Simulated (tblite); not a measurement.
C$_{5}$H$_{10}$Si: geometry relaxation

- system: C$_{5}$H$_{10}$Si, SMILES CC#CC[SiH2]C
- method: GFN2-xTB geometry optimisation, gas phase (tblite 0.8.0)

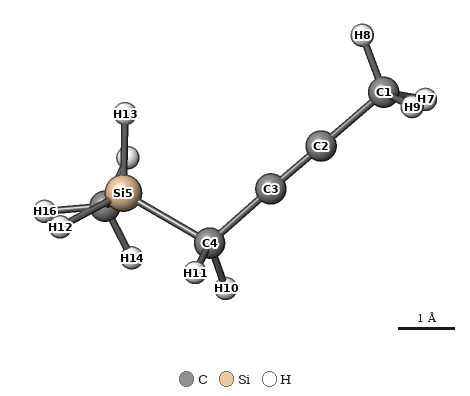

Fig. 1: The input geometry (ball-and-stick view, seen at a tilt; atoms are numbered from 1 in the order of the input). Bond lengths as drawn: C–C 1.19 to 1.50 Å, C–H 1.09 to 1.13 Å, C–Si 1.86 to 1.88 Å and H–Si 1.47 to 1.48 Å.

Input:
```
{"job": {"kind": "relax", "xc": "GFN2-xTB", "basis": "xTB"}, "charge": 0, "multiplicity": 1}
C      3.413700     0.488400     0.611300
C      2.062900     0.079600     0.111600
C      0.996200    -0.282600    -0.282500
C     -0.320800    -0.719300    -0.794800
Si    -1.578800    -0.674600     0.571400
C     -2.739300     0.793100     0.375600
H      3.650700     1.471700     0.177900
H      3.461800     0.426800     1.706100
H      4.194000    -0.231900     0.238400
H     -0.630800    -0.155600    -1.690300
H     -0.278000    -1.787000    -1.139500
H     -2.388100    -1.911200     0.461300
H     -0.962300    -0.686900     1.900500
H     -2.781000     1.114500    -0.674300
H     -2.378800     1.635700     1.003500
H     -3.728900     0.448200     0.679800
```

The first line tells a small driver script what to run in tblite; the rest is the geometry in Å.

Launch command:
```bash
OMP_NUM_THREADS=1 python <driver script> task.json out
```

The program's output:
```
step      E/eV     max force
  0    -474.79215    2.009
  1    -474.82467    4.357
  2    -474.94478    0.688
  3    -474.97701    0.579
  4    -475.02131    0.391
  5    -475.03352    0.301
  6    -475.04362    0.188
  7    -475.04793    0.172
  8    -475.05084    0.134
  9    -475.05268    0.102
 10    -475.05411    0.089
 11    -475.05513    0.079
 12    -475.05589    0.058
 13    -475.05641    0.054
 14    -475.05676    0.054
 15    -475.05706    0.055
 16    -475.05741    0.048
 17    -475.05782    0.051
 18    -475.05821    0.051
 19    -475.05855    0.046
 20    -475.05887    0.043
 21    -475.05922    0.051
 22    -475.05965    0.069
 23    -475.06014    0.071
 24    -475.06065    0.057
 25    -475.06117    0.062
 26    -475.06175    0.069
 27    -475.06255    0.076
 28    -475.06381    0.111
 29    -475.06540    0.122
 30    -475.06687    0.124
 31    -475.06862    0.126
 32    -475.07083    0.126
 33    -475.07273    0.159
 34    -475.07380    0.139
 35    -475.07537    0.130
 36    -475.07636    0.107
 37    -475.07783    0.081
 38    -475.07880    0.095
 39    -475.07983    0.067
 40    -475.08043    0.078
 41    -475.08055    0.100
 42    -475.08158    0.084
 43    -475.08226    0.082
 44    -475.08369    0.081
 45    -475.08430    0.092
 46    -475.08545    0.116
 47    -475.08654    0.091
 48    -475.08737    0.057
 49    -475.08773    0.044
 50    -475.08814    0.060
 51    -475.08876    0.065
 52    -475.08955    0.056
 53    -475.09017    0.059
 54    -475.09071    0.056
 55    -475.09127    0.053
 56    -475.09172    0.057
 57    -475.09212    0.052
 58    -475.09246    0.060
 59    -475.09286    0.065
 60    -475.09341    0.064
 61    -475.09407    0.063
 62    -475.09464    0.043
 63    -475.09515    0.047
 64    -475.09564    0.045
 65    -475.09598    0.058
 66    -475.09630    0.039
 67    -475.09648    0.048
 68    -475.09668    0.046
 69    -475.09697    0.063
 70    -475.09747    0.086
 71    -475.09807    0.080
 72    -475.09853    0.047
 73    -475.09875    0.040
 74    -475.09891    0.050
 75    -475.09913    0.053
 76    -475.09945    0.054
 77    -475.09987    0.042
 78    -475.10019    0.043
 79    -475.10058    0.057
 80    -475.10120    0.068
 81    -475.10201    0.076
 82    -475.10272    0.063
 83    -475.10305    0.037
 84    -475.10314    0.060
 85    -475.10334    0.035
 86    -475.10357    0.027
 87    -475.10391    0.043
 88    -475.10433    0.061
 89    -475.10479    0.058
 90    -475.10530    0.059
 91    -475.10591    0.064
 92    -475.10657    0.071
 93    -475.10703    0.044
 94    -475.10730    0.048
 95    -475.10756    0.050
 96    -475.10781    0.050
 97    -475.10816    0.054
 98    -475.10876    0.062
 99    -475.10958    0.066
100    -475.11045    0.094
101    -475.11118    0.052
102    -475.11164    0.055
103    -475.11190    0.107
104    -475.11208    0.055
105    -475.11229    0.054
106    -475.11254    0.051
107    -475.11304    0.053
108    -475.11366    0.053
109    -475.11438    0.049
110    -475.11498    0.049
111    -475.11541    0.041
112    -475.11575    0.044
113    -475.11606    0.041
114    -475.11640    0.040
115    -475.11661    0.029
116    -475.11683    0.031
117    -475.11704    0.030
118    -475.11732    0.042
119    -475.11782    0.056
120    -475.11859    0.066
121    -475.11957    0.064
122    -475.12065    0.076
123    -475.12166    0.080
124    -475.12225    0.081
125    -475.12276    0.113
126    -475.12332    0.059
127    -475.12371    0.043
128    -475.12418    0.043
129    -475.12461    0.066
130    -475.12510    0.082
131    -475.12571    0.068
132    -475.12614    0.047
133    -475.12641    0.035
134    -475.12659    0.033
135    -475.12675    0.032
136    -475.12693    0.035
137    -475.12717    0.030
138    -475.12750    0.025
139    -475.12771    0.025
140    -475.12790    0.029
141    -475.12810    0.032
142    -475.12827    0.028
143    -475.12839    0.025
144    -475.12846    0.017
145    -475.12851    0.008
```

Trajectory as extended XYZ (Å, eV, eV/Å), 7 of the 146 frames kept, from step=0 to step=145:
```
16
Properties=species:S:1:pos:R:3:forces:R:3 step=0 energy=-474.79215
C     3.4137    0.4884    0.6113   -0.4370  -0.9970  -0.9060
C     2.0629    0.0796    0.1116    1.8270   0.4120   0.7280
C     0.9962   -0.2826   -0.2825   -1.3150  -0.5010  -0.9480
C    -0.3208   -0.7193   -0.7948    1.3190  -0.5680  -0.7240
Si   -1.5788   -0.6746    0.5714   -0.7890  -0.4820   0.8620
C    -2.7393    0.7931    0.3756    0.1670   0.4070   0.0220
H     3.6507    1.4717    0.1779   -0.0800  -0.2660   0.5620
H     3.4618    0.4268    1.7061   -0.1720   0.4370  -0.3760
H     4.1940   -0.2319    0.2384   -0.7710   0.5250   0.1450
H    -0.6308   -0.1556   -1.6903    0.3170   0.0600   0.3900
H    -0.2780   -1.7870   -1.1395    0.4080   0.7670   0.2360
H    -2.3881   -1.9112    0.4613    0.0490   0.0670   0.0100
H    -0.9623   -0.6869    1.9005    0.0600   0.0260   0.0030
H    -2.7810    1.1145   -0.6743   -0.1150   0.0500   0.4740
H    -2.3788    1.6357    1.0035   -0.5970  -0.4880  -0.5030
H    -3.7289    0.4482    0.6798    0.1320   0.5520   0.0250
16
Properties=species:S:1:pos:R:3:forces:R:3 step=24 energy=-475.06065
C     3.3946    0.4669    0.5741    0.0070   0.0010   0.0020
C     2.0977    0.0449    0.0848   -0.0240   0.0260   0.0320
C     1.0181   -0.3033   -0.3024    0.0030  -0.0060  -0.0010
C    -0.2716   -0.7489   -0.7774   -0.0210  -0.0110  -0.0010
Si   -1.6239   -0.7356    0.5851   -0.0320   0.0310   0.0300
C    -2.7423    0.7909    0.3798    0.0100  -0.0080  -0.0060
H     3.6279    1.4704    0.2169   -0.0190  -0.0060   0.0040
H     3.3986    0.4701    1.6650    0.0070   0.0080  -0.0150
H     4.1660   -0.2176    0.2216    0.0180  -0.0080   0.0020
H    -0.5709   -0.1201   -1.6189   -0.0130   0.0170  -0.0190
H    -0.1613   -1.7647   -1.1609    0.0230  -0.0450  -0.0270
H    -2.4269   -1.9646    0.4583    0.0230   0.0430  -0.0290
H    -0.9851   -0.7069    1.9043   -0.0050  -0.0290   0.0230
H    -2.8200    1.1087   -0.6571   -0.0080  -0.0250   0.0080
H    -2.3596    1.6338    0.9494   -0.0130  -0.0100  -0.0220
H    -3.7492    0.5852    0.7334    0.0450   0.0220   0.0190
16
Properties=species:S:1:pos:R:3:forces:R:3 step=48 energy=-475.08737
C     3.3621    0.5270    0.5930    0.0080  -0.0030  -0.0040
C     2.0634    0.0628    0.1506   -0.0140   0.0130   0.0020
C     0.9931   -0.3168   -0.2324    0.0050   0.0050  -0.0290
C    -0.2718   -0.7875   -0.7474    0.0160  -0.0180  -0.0370
Si   -1.6822   -0.8132    0.5503    0.0130   0.0060  -0.0390
C    -2.6494    0.8123    0.3872    0.0090   0.0250   0.0360
H     3.5514    1.5263    0.2011    0.0030   0.0240   0.0250
H     3.4078    0.5556    1.6815   -0.0060   0.0120   0.0080
H     4.1394   -0.1428    0.2253    0.0190  -0.0170   0.0100
H    -0.5557   -0.1460   -1.5863   -0.0130  -0.0270  -0.0170
H    -0.1199   -1.7925   -1.1473   -0.0060  -0.0210  -0.0050
H    -2.5744   -1.9362    0.2257   -0.0070  -0.0140   0.0160
H    -1.1206   -0.9901    1.8939   -0.0320   0.0210  -0.0100
H    -3.0566    0.9333   -0.6150    0.0190  -0.0090   0.0530
H    -2.0138    1.6706    0.5906   -0.0120  -0.0020  -0.0080
H    -3.4804    0.8461    1.0853   -0.0020   0.0070  -0.0030
16
Properties=species:S:1:pos:R:3:forces:R:3 step=72 energy=-475.09853
C     3.3020    0.5643    0.6217   -0.0020   0.0050  -0.0050
C     2.0333    0.0847    0.1099   -0.0340   0.0040   0.0320
C     0.9836   -0.3239   -0.3014    0.0130   0.0030  -0.0050
C    -0.2638   -0.8563   -0.8014   -0.0010  -0.0010   0.0030
Si   -1.6756   -0.8174    0.4955    0.0070  -0.0370   0.0170
C    -2.5828    0.8480    0.4323    0.0120   0.0060  -0.0110
H     3.5028    1.5735    0.2622   -0.0190   0.0070  -0.0240
H     3.2880    0.5798    1.7120   -0.0140  -0.0140  -0.0010
H     4.1068   -0.0923    0.2898    0.0100   0.0040   0.0050
H    -0.5603   -0.2964   -1.6923    0.0230  -0.0080  -0.0060
H    -0.0908   -1.8905   -1.1101    0.0010   0.0110  -0.0200
H    -2.6103   -1.8985    0.1435   -0.0140   0.0100   0.0260
H    -1.1205   -1.0449    1.8343   -0.0030  -0.0120  -0.0090
H    -3.1497    0.9551   -0.4888    0.0100   0.0130  -0.0050
H    -1.8881    1.6808    0.4913    0.0100   0.0180   0.0070
H    -3.2821    0.9429    1.2576    0.0030  -0.0070  -0.0020
16
Properties=species:S:1:pos:R:3:forces:R:3 step=97 energy=-475.10816
C     3.1696    0.6369    0.6514    0.0070  -0.0130  -0.0130
C     1.9435    0.0754    0.1183    0.0510   0.0170   0.0000
C     0.9459   -0.4008   -0.3456   -0.0030   0.0180   0.0050
C    -0.2828   -0.9639   -0.8569   -0.0030   0.0080   0.0150
Si   -1.6755   -0.8679    0.4568   -0.0100  -0.0100   0.0150
C    -2.4061    0.8834    0.4691   -0.0090   0.0060  -0.0030
H     3.3147    1.6507    0.2752   -0.0160  -0.0180   0.0160
H     3.1268    0.6662    1.7413   -0.0070   0.0080  -0.0280
H     4.0240    0.0282    0.3508   -0.0220   0.0080   0.0060
H    -0.5703   -0.4205   -1.7599   -0.0150  -0.0090  -0.0170
H    -0.1024   -2.0014   -1.1458    0.0020  -0.0050   0.0130
H    -2.7202   -1.8449    0.1096    0.0250   0.0120   0.0080
H    -1.1023   -1.1708    1.7734   -0.0200  -0.0430  -0.0090
H    -3.0343    1.0618   -0.3997    0.0070   0.0010  -0.0010
H    -1.6198    1.6336    0.4650   -0.0150   0.0090   0.0330
H    -3.0184    1.0429    1.3530    0.0280   0.0120  -0.0410
16
Properties=species:S:1:pos:R:3:forces:R:3 step=121 energy=-475.11957
C     3.0355    0.7372    0.6306   -0.0030   0.0330   0.0070
C     1.8591    0.1017    0.0718    0.0120  -0.0320   0.0140
C     0.8974   -0.4475   -0.3883   -0.0320  -0.0230   0.0290
C    -0.3105   -1.0846   -0.8629    0.0210  -0.0190  -0.0390
Si   -1.7036   -0.9199    0.4385   -0.0050   0.0500  -0.0300
C    -2.1799    0.9127    0.5288   -0.0140   0.0390   0.0420
H     3.1322    1.7549    0.2532   -0.0080   0.0190  -0.0340
H     2.9536    0.7784    1.7176    0.0020  -0.0200  -0.0030
H     3.9341    0.1801    0.3666   -0.0010  -0.0220  -0.0110
H    -0.6131   -0.6237   -1.8062    0.0010   0.0080  -0.0030
H    -0.1133   -2.1385   -1.0700    0.0620   0.0090   0.0140
H    -2.8589   -1.7163    0.0056   -0.0130  -0.0350  -0.0160
H    -1.2106   -1.4072    1.7302   -0.0110  -0.0030   0.0210
H    -2.6281    1.2513   -0.4023   -0.0180  -0.0060   0.0330
H    -1.3090    1.5354    0.7145    0.0120  -0.0150   0.0120
H    -2.8926    1.0950    1.3282   -0.0070   0.0140  -0.0360
16
Properties=species:S:1:pos:R:3:forces:R:3 step=145 energy=-475.12851
C     3.0242    0.7965    0.5786    0.0000   0.0070   0.0020
C     1.8509    0.1028    0.0871    0.0000   0.0000  -0.0070
C     0.8876   -0.4739   -0.3335   -0.0060   0.0030   0.0050
C    -0.2933   -1.1547   -0.8121    0.0020  -0.0060   0.0010
Si   -1.7720   -0.9259    0.3829   -0.0080  -0.0020  -0.0010
C    -2.1218    0.9267    0.5889    0.0020  -0.0060  -0.0010
H     3.0682    1.8007    0.1565    0.0020   0.0060  -0.0010
H     2.9854    0.8737    1.6656    0.0040  -0.0010   0.0030
H     3.9291    0.2579    0.2962   -0.0020  -0.0060   0.0000
H    -0.5465   -0.7704   -1.8035    0.0040   0.0010   0.0000
H    -0.0675   -2.2174   -0.9251   -0.0040  -0.0010  -0.0050
H    -2.9353   -1.6107   -0.2017    0.0050   0.0040   0.0020
H    -1.4409   -1.5294    1.6791   -0.0010  -0.0010   0.0050
H    -2.4213    1.3837   -0.3506    0.0000   0.0000   0.0040
H    -1.2367    1.4497    0.9405   -0.0010   0.0020  -0.0010
H    -2.9178    1.0996    1.3071    0.0030   0.0000  -0.0050
```

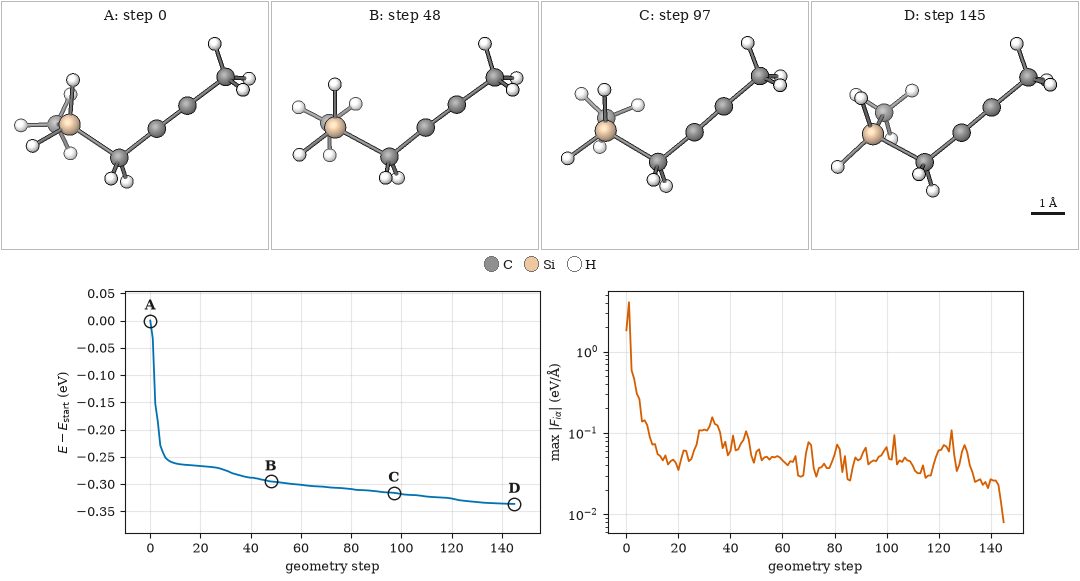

Fig. 2: Frames of the relaxation (ball-and-stick view, seen at a tilt) above the curves, on which the letters mark them (steps are counted from 0).

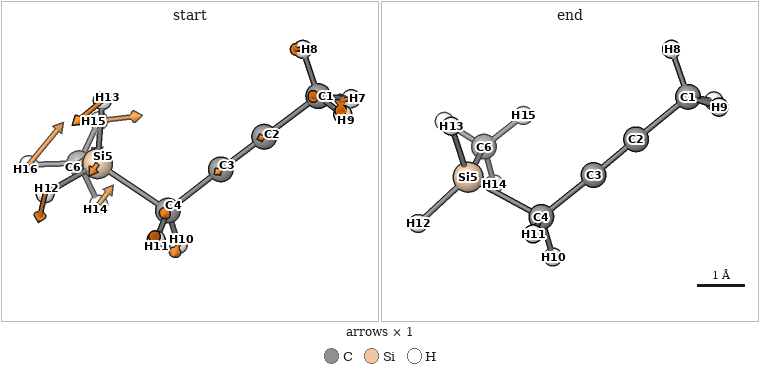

Fig. 3: Before (left) and after (right) the relaxation, at one scale (ball-and-stick view, seen at a tilt). The orange arrows give the displacements, at true length. After 145 geometry steps the energy has fallen by 0.336 eV. Largest force component: 1.8 eV/Å at the start, 0.008 eV/Å at the end. H16 moves most after the best rigid fit: 1.22 Å. Largest moves by element: H 1.22 Å, C 0.67 Å, Si 0.36 Å. Among the contacts that change: C4–Si5 1.858 → 1.915 Å, C1–C2 1.497 → 1.449 Å, C1–H9 1.126 → 1.090 Å, C3–C4 1.479 → 1.445 Å. Among the angles that change: H7–C1–H8 115.7° → 108.8°, Si5–C6–H16 106.5° → 111.3°, H15–C6–H16 112.1° → 107.8°. (Atoms are counted from 1 in the order of the input.)

Summary:

```tsv
quantity	value
outcome	converged
total energy	−475.1285 eV
hardware	1 CPU thread, shared host
wall time	1 s
peak memory	0.18 GiB
```

Hardware: one thread of Arm Neoverse V1. The machine was shared with other jobs.
